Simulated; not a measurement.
# The MXene Hf3N2: bands and core levels

What would XPS and angle-resolved spectra of the MXene Hf3N2 look like?

Main program and level: unnamed code; DFT, PBE, plane-wave PAW, default files, scalar-relativistic, in the first sound run; inputs show where later runs differ.

## 1. Set-up

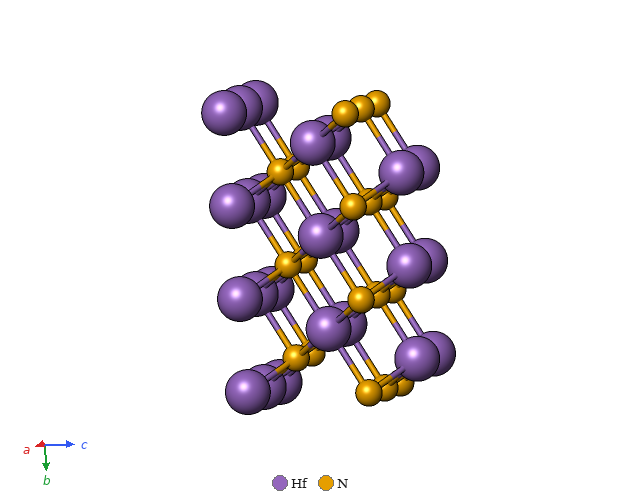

The starting structure, seen from the side, with the c axis across the page (hafnium purple, nitrogen orange). 2×3×1 cells are drawn. Bonds to atoms that aren't drawn are left out. Some periodic images of atoms are drawn too.

The cell holds 5 atoms: 3 Hf and 2 N. Cell: a = 3.250 Å, b = 3.250 Å, c = 19.800 Å, α = 90.0°, β = 90.0°, γ = 120.0°. It derives from Hf3N2. How the cell was made: MXene sheet; termination: bare; lattice typed at the start. Regions: L1, 1 atom (1 Hf); L2, 1 atom (1 N); L3, 1 atom (1 Hf); in, 1 atom (1 N); rest, 1 atom (1 Hf). Vacuum lies along c.

Structure file:

```cif
data_structure
_symmetry_space_group_name_H-M 'P 1'
_symmetry_Int_Tables_number 1
_cell_length_a 3.2500
_cell_length_b 3.2500
_cell_length_c 19.8000
_cell_angle_alpha 90.000
_cell_angle_beta 90.000
_cell_angle_gamma 120.000
_cell_volume 181.12
loop_
_atom_site_label
_atom_site_type_symbol
_atom_site_fract_x
_atom_site_fract_y
_atom_site_fract_z
_atom_site_occupancy
Hf1 Hf 0.33333 0.66667 0.62121 1
N2 N 0.00000 0.00000 0.56061 1
Hf3 Hf 0.66667 0.33333 0.50000 1
N4 N 0.33333 0.66667 0.43939 1
Hf5 Hf 0.00000 0.00000 0.37879 1
```

## 2. Relaxation

The cut or typed positions aren't at rest, and spectra shift with geometry, so the relaxation comes first.

input.yaml

```yaml
crystal:
  lattice:
    - [3.25, 0.0, 0.0]
    - [-1.625, 2.8145825623, 0.0]
    - [0.0, 0.0, 19.8]
  atoms:
    - { symbol: Hf, position: [0.333333333, 0.666666667, 0.621212121] }
    - { symbol: "N", position: [0.0, 0.0, 0.560606061] }
    - { symbol: Hf, position: [0.666666667, 0.333333333, 0.5] }
    - { symbol: "N", position: [0.333333333, 0.666666667, 0.439393939] }
    - { symbol: Hf, position: [0.0, 0.0, 0.378787879] }
kpoints:
  mp_grid: { grid: [12, 12, 1] }
scf:
  occupations: { method: fermi_dirac, width: 0.05 }
  n_extra_bands: 8
hamiltonian:
  xc: pbe
  pseudopotentials: { kind: paw }
output:
  forces: true
  write_potential: true
  volumetric_format: []
relax:
  f_tol: 0.03
  max_steps: 45
  cell: { fix: [c, alpha, beta] }
```

Run with:

```
$ dft run input.yaml --threads 8 --pin off --max-ram 12288MiB --backend cpu --events-out ev --progress --plain --runs-dir out
```

Numbers of over 12 decimals in the logs are rounded to 6 here.

What it wrote:

```text
scf.n_extra_bands = 8 over 44 filled bands (N_el = 88.0): the run solves 52 bands
Engine: dft, aarch64-unknown-linux-gnu
Pseudopotentials: kind: paw
Pseudopotential: Hf, paw, valence charge 26, recommended cutoff 420 eV (normal), Hf.paw
Pseudopotential: N, paw, valence charge 5, recommended cutoff 420 eV (normal), N.paw
Functional definition: PBE
  parameter kappa = 0.804
  parameter beta = 0.066725
  exchange = pbe_x(kappa = kappa, mu = beta*pi^2/3)
  correlation = pbe_c(beta = beta)
Crystal: 5 atoms, lattice volume = 181.118 Å³
Basis set: ecut = 420 eV, 3619 PW (Γ), exchange–correlation on 48×48×270 points (8 copies of the dense FFT grid, shifted against one another)
Bands: 52, of which v1, the nominal top of the filled ones, is band 44 counted from 1 (43 counted from 0)
Symmetry: 12 space group operations
Space group: P-3m1 (ITA 164), of the structure as read, at distance tolerance 5.7e-5 Å
k-points: 19 of 144
Non-local potential: Hf, projectors of the file, l = 0: 3, l = 1: 2, l = 2: 2, l = 3: 3
Non-local potential: N, projectors of the file, l = 0: 2, l = 1: 2, l = 2: 1
PAW form: soft (Blöchl's): semilocal exchange-correlation on the pseudo side does not see the compensation charge
PAW one-centre angular grid: Hf, 590 points (default); XC on 64 Gauss nodes
PAW one-centre angular grid: N, 110 points (default); XC on 64 Gauss nodes
Initial density: superposition of atomic densities (neutral atoms: chi_scale 0, normalization atom), corrected by the library's trained network
Initial wavefunctions: pseudopotential atomic-orbital guess
Functional: x = pbe(κ = 0.804, μ = 0.219515), c = pbe(β = 0.066725)
SCF iter   1: F=—  HF=-47936.075089 eV  |F-HF|=—  |Δ(HF+E_count)|=         —  Δρ=6.72e-3  dr2=1.50e-1  ethr=1.77e-3  ⟨swp⟩=7.1  Hψ=3915  notcnv=0  defer=8
preconditioner: auto → LDOS  [metal: Δε(μ)=0.007 eV  Ē_g=17.318 eV  σ=0.050 eV  W_gap=0.04  n_scr=44 (ndim 8)  ℏωp=25.0 eV  f_vac=0.565  D(μ)=6.93/eV (n_scr^D=70)  β→1.0]
SCF iter   2: F=—  HF=-47936.065912 eV  |F-HF|=—  |Δ(HF+E_count)|=   9.18e-3  Δρ=2.88e-3  dr2=1.56e-2  ethr=1.71e-4  ⟨swp⟩=2.7  Hψ=2095  notcnv=0  defer=19
SCF iter   3: F=—  HF=-47936.066316 eV  |F-HF|=—  |Δ(HF+E_count)|=   4.05e-4  Δρ=1.39e-3  dr2=5.46e-3  ethr=1.77e-5  ⟨swp⟩=2.9  Hψ=1935  notcnv=0  defer=19
SCF iter   4: F=—  HF=-47936.066607 eV  |F-HF|=—  |Δ(HF+E_count)|=   2.90e-4  Δρ=6.05e-4  dr2=6.24e-4  ethr=6.20e-6  ⟨swp⟩=2.0  Hψ=1847  notcnv=0  defer=19
SCF iter   5: F=—  HF=-47936.066635 eV  |F-HF|=—  |Δ(HF+E_count)|=   2.88e-5  Δρ=2.14e-4  dr2=8.29e-5  ethr=7.09e-7  ⟨swp⟩=3.6  Hψ=2503  notcnv=0  defer=19
SCF iter   6: F=—  HF=-47936.066657 eV  |F-HF|=—  |Δ(HF+E_count)|=   2.11e-5  Δρ=9.25e-5  dr2=1.43e-5  ethr=9.42e-8  ⟨swp⟩=2.0  Hψ=1799  notcnv=0  defer=19
SCF iter   7: F=—  HF=-47936.066685 eV  |F-HF|=—  |Δ(HF+E_count)|=   2.82e-5  Δρ=3.01e-5  dr2=1.70e-6  ethr=1.63e-8  ⟨swp⟩=2.6  Hψ=1783  notcnv=0  defer=19
SCF iter   8: F=—  HF=-47936.066689 eV  |F-HF|=—  |Δ(HF+E_count)|=   4.77e-6  Δρ=1.22e-5  dr2=3.11e-7  ethr=1.94e-9  ⟨swp⟩=3.2  Hψ=1959  notcnv=0  defer=19
SCF iter   9: F=-47936.066690 eV  HF=-47936.066690 eV  |F-HF|=1.12e-8  |Δ(HF+E_count)|=   5.88e-7  Δρ=3.40e-6  dr2=2.48e-8  ethr=1.14e-10  ⟨swp⟩=13.4  Hψ=10292  notcnv=0
SCF 1 converged in 9 iterations: F = -47936.066690 eV  dr2 = 2.48e-8
  greatest PAW one-centre occupation: 0.998 electrons in one spin orbital (limit 2), on the Hf atom at site 4 (counted from 0), in its partial waves of l = 0
relax step   1: F+E_penalty+E_count = -47936.06669004 eV  Δ(F+E_penalty+E_count) = +0.000e0 eV  max|allowed force component| = 9.813e-1 eV/Å  Δτ_max = 0.0000 Å  P = +2.434 GPa  Ω = 181.118 Å³  fix = [c, alpha, beta]  reactions: c +6.079 GPa  (9 SCF iters, dr2 threshold 1.00e-7 eV, accepted)
Crystal: 5 atoms, lattice volume = 176.755 Å³
Basis set: ecut = 420 eV, 3511 PW (Γ), exchange–correlation on 48×48×270 points (8 copies of the dense FFT grid, shifted against one another)
Initial density: handed on by an earlier stage of this run
Initial wavefunctions: those handed on with the density
iter 1 solved again at ethr=1.74e-3 eV; its pass at ethr=3.10e-3 eV (dr2=1.53e0 eV) is discarded
SCF iter   1: F=—  HF=-47936.565896 eV  |F-HF|=—  |Δ(HF+E_count)|=         —  Δρ=1.36e-2  dr2=1.51e0  ethr=1.74e-3  ⟨swp⟩=1.7  Hψ=4933  notcnv=0
preconditioner: auto → LDOS  [metal: Δε(μ)=0.030 eV  Ē_g=17.173 eV  σ=0.050 eV  W_gap=0.15  n_scr=44 (ndim 8)  ℏωp=25.3 eV  f_vac=0.542  D(μ)=8.24/eV (n_scr^D=84)  β→1.0]
SCF iter   2: F=—  HF=-47936.423215 eV  |F-HF|=—  |Δ(HF+E_count)|=   1.43e-1  Δρ=6.90e-3  dr2=9.19e-2  ethr=1.72e-3  ⟨swp⟩=4.1  Hψ=1567  notcnv=0  defer=5
SCF iter   3: F=—  HF=-47936.411696 eV  |F-HF|=—  |Δ(HF+E_count)|=   1.15e-2  Δρ=2.74e-3  dr2=4.31e-2  ethr=1.04e-4  ⟨swp⟩=3.5  Hψ=2375  notcnv=0  defer=25
SCF iter   4: F=—  HF=-47936.405975 eV  |F-HF|=—  |Δ(HF+E_count)|=   5.72e-3  Δρ=1.22e-3  dr2=1.33e-2  ethr=4.89e-5  ⟨swp⟩=2.0  Hψ=1797  notcnv=0  defer=27
SCF iter   5: F=—  HF=-47936.404165 eV  |F-HF|=—  |Δ(HF+E_count)|=   1.81e-3  Δρ=4.60e-4  dr2=7.82e-4  ethr=1.51e-5  ⟨swp⟩=2.0  Hψ=1393  notcnv=0  defer=27
SCF iter   6: F=—  HF=-47936.404196 eV  |F-HF|=—  |Δ(HF+E_count)|=   3.02e-5  Δρ=1.72e-4  dr2=9.41e-5  ethr=8.89e-7  ⟨swp⟩=2.2  Hψ=1724  notcnv=0  defer=27
SCF iter   7: F=—  HF=-47936.404174 eV  |F-HF|=—  |Δ(HF+E_count)|=   2.11e-5  Δρ=7.88e-5  dr2=2.18e-5  ethr=1.07e-7  ⟨swp⟩=2.0  Hψ=1665  notcnv=0  defer=27
SCF iter   8: F=—  HF=-47936.404186 eV  |F-HF|=—  |Δ(HF+E_count)|=   1.11e-5  Δρ=2.87e-5  dr2=2.12e-6  ethr=2.48e-8  ⟨swp⟩=2.1  Hψ=1573  notcnv=0  defer=27
SCF iter   9: F=—  HF=-47936.404186 eV  |F-HF|=—  |Δ(HF+E_count)|=   7.76e-7  Δρ=1.53e-5  dr2=5.36e-7  ethr=5.68e-10  ⟨swp⟩=12.5  Hψ=10782  notcnv=0
SCF iter  10: F=-47936.404187 eV  HF=-47936.404187 eV  |F-HF|=1.62e-7  |Δ(HF+E_count)|=   2.27e-7  Δρ=4.44e-6  dr2=2.96e-8  ethr=5.68e-10  ⟨swp⟩=11.4  Hψ=9572  notcnv=0
SCF 2 converged in 10 iterations: F = -47936.404187 eV  dr2 = 2.96e-8
  Residual-converged pass: ⟨swp⟩=1.1  Hψ=1065  notcnv=0  max |occ|·‖R‖ = 7.1e-9 eV (tolerance 1.0e-8 eV)  dr2=2.96e-8  dr2_onsite=4.42e-9  max |Δocc| = 3.4e-11
relax step   2: F+E_penalty+E_count = -47936.40418673 eV  Δ(F+E_penalty+E_count) = -3.375e-1 eV  max|allowed force component| = 5.819e-1 eV/Å  Δτ_max = 0.1949 Å  P = -0.970 GPa  Ω = 176.755 Å³  energy of the carried Pulay correction = +3.781e-3 eV  fix = [c, alpha, beta]  reactions: c +0.492 GPa  (10 SCF iters, dr2 threshold 5.00e-7 eV, accepted)
Crystal: 5 atoms, lattice volume = 171.085 Å³
[...]
SCF 3 converged in 8 iterations: F = -47936.461668 eV  dr2 = 9.90e-8
  Residual-converged pass: ⟨swp⟩=1.1  Hψ=1065  notcnv=0  max |occ|·‖R‖ = 7.0e-9 eV (tolerance 1.0e-8 eV)  dr2=9.90e-8  dr2_onsite=1.37e-8  max |Δocc| = 1.3e-10
relax step   3: F+E_penalty+E_count = -47936.46166847 eV  Δ(F+E_penalty+E_count) = -5.748e-2 eV  max|allowed force component| = 6.429e-1 eV/Å  Δτ_max = 0.0684 Å  P = -0.061 GPa  Ω = 171.085 Å³  energy of the carried Pulay correction = +8.834e-3 eV  fix = [c, alpha, beta]  reactions: c -0.460 GPa  (8 SCF iters, dr2 threshold 5.00e-7 eV, accepted)
[...]
relax step   4: F+E_penalty+E_count = -47936.48330615 eV  Δ(F+E_penalty+E_count) = -2.164e-2 eV  max|allowed force component| = 3.818e-1 eV/Å  Δτ_max = 0.0216 Å  P = +0.243 GPa  Ω = 170.585 Å³  energy of the carried Pulay correction = +9.288e-3 eV  fix = [c, alpha, beta]  reactions: c -0.100 GPa  (7 SCF iters, dr2 threshold 5.00e-7 eV, accepted)
[...]
relax step   5: F+E_penalty+E_count = -47936.49218592 eV  Δ(F+E_penalty+E_count) = -8.880e-3 eV  max|allowed force component| = 1.473e-1 eV/Å  Δτ_max = 0.0248 Å  P = -0.409 GPa  Ω = 171.318 Å³  energy of the carried Pulay correction = +8.624e-3 eV  fix = [c, alpha, beta]  reactions: c -0.658 GPa  (7 SCF iters, dr2 threshold 5.00e-7 eV, accepted)
[...]
relax step   6: F+E_penalty+E_count = -47936.49427274 eV  Δ(F+E_penalty+E_count) = -2.087e-3 eV  max|allowed force component| = 2.618e-2 eV/Å  Δτ_max = 0.0210 Å  P = +0.084 GPa  Ω = 171.416 Å³  energy of the carried Pulay correction = +8.535e-3 eV  fix = [c, alpha, beta]  reactions: c +0.234 GPa  (6 SCF iters, dr2 threshold 5.00e-7 eV, accepted)
[...]
relax step   7: F+E_penalty+E_count = -47936.48825312 eV  Δ(F+E_penalty+E_count) = +6.020e-3 eV  max|allowed force component| = 2.743e-2 eV/Å  Δτ_max = 0.0000 Å  P = +0.027 GPa  Ω = 171.416 Å³  fix = [c, alpha, beta]  reactions: c +0.196 GPa  stress off target by 5.75e-2 GPa on what of the cell is left free  SCF on the basis re-selected at this cell (its energy is not comparable with the rows above)  (9 SCF iters)
[...]
relax step   8: F+E_penalty+E_count = -47936.48875724 eV  Δ(F+E_penalty+E_count) = -5.041e-4 eV  max|allowed force component| = 1.062e-3 eV/Å  Δτ_max = 0.0054 Å  P = -0.001 GPa  Ω = 171.174 Å³  energy of the carried Pulay correction = +2.111e-4 eV  fix = [c, alpha, beta]  reactions: c +0.005 GPa  (8 SCF iters, dr2 threshold 8.26e-9 eV, accepted)
iter 1 solved again at ethr=1.37e-7 eV; its pass at ethr=3.10e-3 eV (dr2=1.21e-4 eV) is discarded
SCF iter   1: F=—  HF=-47936.488657 eV  |F-HF|=—  |Δ(HF+E_count)|=         —  Δρ=4.45e-6  dr2=9.31e-9  ethr=1.37e-7  ⟨swp⟩=4.2  Hψ=7450  notcnv=0
eigensolver tolerance schedule: the retry pair's looser diagonalisation over-reported the residual by 12959.66 of it (diagonalisation noise at 1.34 of the residual, at the tolerance the schedule requests for it); recorded, not acted on — ethr = c·dr2/N_el stays at c = 1.0e-1
preconditioner: auto → LDOS  [metal: Δε(μ)=0.019 eV  Ē_g=17.264 eV  σ=0.050 eV  W_gap=0.09  n_scr=44 (ndim 8)  ℏωp=25.7 eV  f_vac=0.543  D(μ)=6.27/eV (n_scr^D=58)  β→1.0]
SCF iter   2: F=—  HF=-47936.488589 eV  |F-HF|=—  |Δ(HF+E_count)|=   6.86e-5  Δρ=3.35e-6  dr2=1.12e-8  ethr=1.06e-11  ⟨swp⟩=4.6  Hψ=3846  notcnv=0
SCF iter   3: F=—  HF=-47936.488589 eV  |F-HF|=—  |Δ(HF+E_count)|=   4.41e-9  Δρ=9.30e-7  dr2=9.48e-10  ethr=1.06e-11  ⟨swp⟩=2.0  Hψ=1585  notcnv=0
SCF iter   4: F=—  HF=-47936.488589 eV  |F-HF|=—  |Δ(HF+E_count)|=  8.73e-11  Δρ=3.90e-7  dr2=1.65e-10  ethr=1.08e-12  ⟨swp⟩=2.2  Hψ=1842  notcnv=0
SCF iter   5: F=-47936.488589 eV  HF=-47936.488589 eV  |F-HF|=4.37e-11  |Δ(HF+E_count)|=  1.46e-11  Δρ=1.02e-7  dr2=2.53e-11  ethr=1.00e-12  ⟨swp⟩=12.1  Hψ=7479  notcnv=0
SCF 9 converged in 5 iterations: F = -47936.488589 eV  dr2 = 2.53e-11
relax step   9: F+E_penalty+E_count = -47936.48858871 eV  Δ(F+E_penalty+E_count) = +1.685e-4 eV  max|allowed force component| = 1.085e-3 eV/Å  Δτ_max = 0.0000 Å  P = -0.002 GPa  Ω = 171.174 Å³  fix = [c, alpha, beta]  reactions: c +0.004 GPa  stress off target by 5.82e-3 GPa on what of the cell is left free  SCF on the basis re-selected at this cell (its energy is not comparable with the rows above)  (5 SCF iters)
basis re-selected at this cell: Δ(F+E_penalty+E_count) = +1.685e-4 eV, ΔP = -0.001 GPa vs the last step (what re-selecting the basis moved, of the pressure what is left beyond the Pulay correction that the steps carried, after the strain that the cell walked since its last selection, with what the two solves' SCF thresholds leave and, on support functions, any second-order correction that the steps lacked; it is no m [...]
WARN: The output density's exchange-correlation potential varies sharply where the density is thin. Do not read a vacuum level from v_tot or v_xc, or from such a field of the output density. On a cell that repeats whose density bears no net charge and no dipole along the vacuum's axis use v_es (v_loc + v_h of the components); under efield.dipole_correction with no amplitude use v_es + v_field, which holds any externa [...]
SCF converged after 5 iterations
Free energy (F): -47936.488589 eV
Harris-Foulkes:  -47936.488589 eV  (|F-HF|=4.37e-11)
Internal energy: -47936.438712 eV  (E = F + TS)
E sigma→0 (E₀):  -47936.463650 eV
Entropy (-TS):   -0.049877 eV (-9.975 meV/atom)
Fermi energy:    6.412155 eV
--- Per-component energies (eV) ---
  E_band       = -1019.186823
  E_kinetic    = 1532.708125
  E_local      = -119970.143399  (includes V_loc(G=0)·N_el)
  E_nonlocal   = -3641.663917
  E_hartree    = 58889.392715
  E_xc         = -1020.459584
  E_vxc        = -951.897717  (∫ρ·V_xc dr)
  E_paw        = -21036.193580  (= ΣΔE_a)
  E_vpaw       = 4233.025703  (= ΣTr[D̂ρ^β])
  E_aug_tail   = 0.000188  (compensation charges beyond the density's cutoff)
  E_ewald      = 37309.920739
  E_smearing   = -0.049877  (= −TS)
  E_closure    = -0.000000  (closes the sum)
  Σ components = -47936.488589   (vs F -47936.488589, Δ=0.00e0)
--- Forces (eV/Å), atoms counted from 1 ---
  atom   1  Hf     0.00000000     0.00000000     0.00108550
  atom   2  N     -0.00000000    -0.00000000    -0.00021749
  atom   3  Hf     0.00000000     0.00000000     0.00000000
  atom   4  N     -0.00000000     0.00000000     0.00021749
  atom   5  Hf    -0.00000000    -0.00000000    -0.00108550
  max |Σ_I F_I| component: 1.16e-17 eV/Å
--- Stress (GPa, compression-positive) ---
       -0.005824       0.000000      -0.000000
        0.000000      -0.005824      -0.000000
       -0.000000      -0.000000       0.004219
  P = ⅓ Tr σ = -0.0025 GPa (-0.025 kbar)
--- Band table (eV; the first three rows and the last of 19) ---
  k-point 0: bands = [... 40 lower, 2.8203, 4.1597, 5.2809, 6.2711, 6.9667, 7.0505, 7.0505, 8.3213, ... 4 higher]
  k-point 1: bands = [... 40 lower, 2.7461, 4.3827, 5.1539, 6.3110, 6.4741, 7.2369, 7.5101, 7.8240, ... 4 higher]
  k-point 2: bands = [... 40 lower, 2.5728, 4.6043, 4.9896, 5.7852, 6.8163, 7.1515, 7.7791, 7.9563, ... 4 higher]
  k-point 18: bands = [... 40 lower, 1.2891, 6.1577, 6.3114, 6.5382, 6.5382, 8.5493, 8.5493, 8.5944, ... 4 higher]
--- Relaxed structure (7 steps of the walk, 7 accepted, 2 SCFs on fresh bases) ---
  F+E_penalty+E_count = -47936.48858871 eV   max|allowed force component| = 1.085e-3 eV/Å   (the final SCF, on the basis selected at the relaxed cell)
  cell:  # Å, volume = 171.1740 Å³
    - [3.159519, 0.0, 0]
    - [-1.579760, 2.736224, 0]
    - [0, 0, 19.8]
  atoms:
    - { symbol: Hf, position: [0.333333, 0.666667, 0.634467] }
    - { symbol: N, position: [-4.2558549260927894e-17, -1.7023419709546562e-17, 0.565647] }
    - { symbol: Hf, position: [0.666667, 0.333333, 0.5] }
    - { symbol: N, position: [0.333333, 0.666667, 0.434353] }
    - { symbol: Hf, position: [-4.2558549260926384e-17, -1.7023419709540953e-17, 0.365533] }
```

Wall time 27 s (8 threads of Arm Neoverse N1, shared host); peak memory 0.8 GiB.

The steps of the relaxation:

```tsv
step	energy less that of the first step (eV)	largest force component (eV/Å)	pressure (GPa)	volume (Å³)
1	0.0000	0.9813	2.43	181.12
2	-0.3375	0.5819	-0.97	176.76
3	-0.3950	0.6429	-0.06	171.09
4	-0.4166	0.3818	0.24	170.58
5	-0.4255	0.1473	-0.41	171.32
6	-0.4276	0.0262	0.08	171.42
7*	-0.4216	0.0274	0.03	171.42
8	-0.4221	0.0011	0.00	171.17
9*	-0.4219	0.0011	0.00	171.17
```

Relaxation steps marked * repeat the geometry before them on a plane-wave basis chosen anew for their cell, so energy and pressure can jump there.

The run keeps the 12 symmetry operations that it works with, so distortions that break them were not tested.

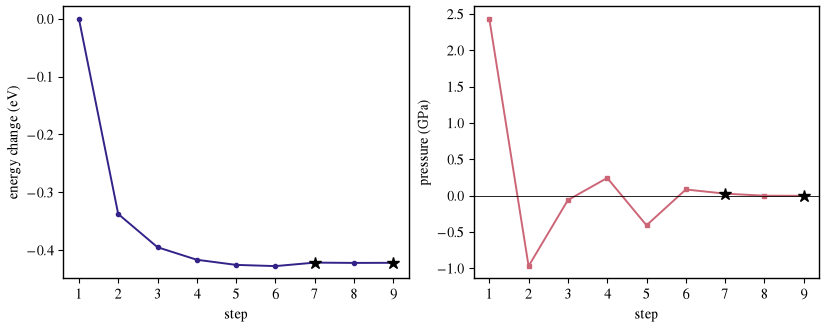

Energy and pressure along the relaxation. Stars mark steps on a basis chosen anew.

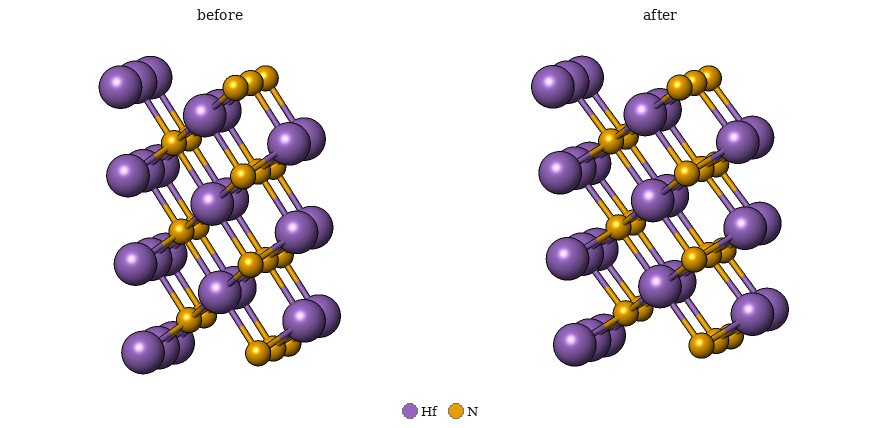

The structure before and after the relaxation, drawn at the same scale. Bonds to atoms that aren't drawn are left out.

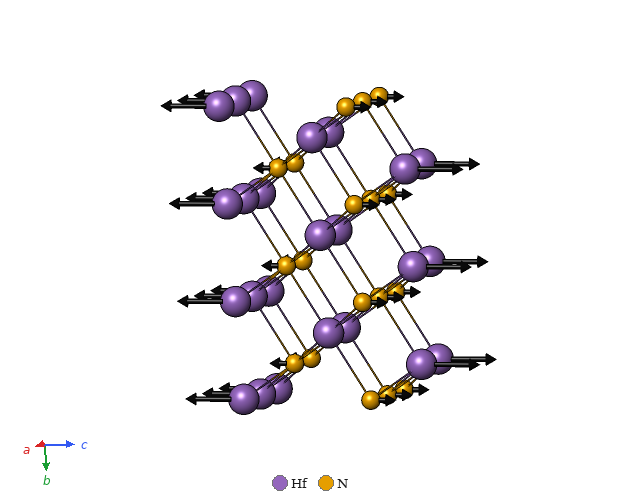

Displacements in the relaxation, exaggerated, measured against the changing cell; the longest in the cell stands for 0.26 Å. Bonds to atoms that aren't drawn are left out. 2×3×1 cells are drawn. Some periodic images of atoms are drawn too.

```tsv
cell as run	before	after	change
a (Å)	3.250	3.160	-2.8 %
b (Å)	3.250	3.160	-2.8 %
```

The atoms that moved most (Å, along periodic axes as changes of fractional coordinates times the final cell, across vacuum about the mean position):

```tsv
atom	dx	dy	dz	length
Hf5	0.000	0.000	-0.262	0.262
Hf1	0.000	0.000	0.262	0.262
N4	0.000	0.000	-0.100	0.100
N2	0.000	0.000	0.100	0.100
```

Final coordinates:

```xyz
5
Lattice="3.1595 0.0000 0.0000 -1.5798 2.7362 0.0000 0.0000 0.0000 19.8000" Properties=species:S:1:pos:R:3
Hf    0.0000    1.8241   12.5624
N     0.0000    0.0000   11.1998
Hf    1.5798    0.9121    9.9000
N     0.0000    1.8241    8.6002
Hf    0.0000    0.0000    7.2376
```

Numbers from this step:

```
free energy               : -47936.4886 eV
energy at zero smearing   : -47936.4637 eV
smearing term TS          : 0.04988 eV
Fermi energy              : 6.412 eV
symmetry operations       : 12
pressure                  : -0.002477 GPa
work function, upper face : 4.447 eV
work function, lower face : 4.447 eV
```

The relaxation ends with a largest force component of 0.0011 eV/Å.

(Continued in part 2 of 4.)

[Logs are printed without paths, hosts, clocks, repeated set-up lines and the standing remarks that a program may print on its own settings, such as how far it seeks lower states.]

[Hosts, paths, dates, database ids (printed as entryN), source tags and the programs' standing remarks are cut or masked in the printed files.]

[Maps of the electrostatic potential energy from the program leave out the sawtooth potential of an applied field or a dipole correction, so their vacuum need not be flat; work functions include it.]
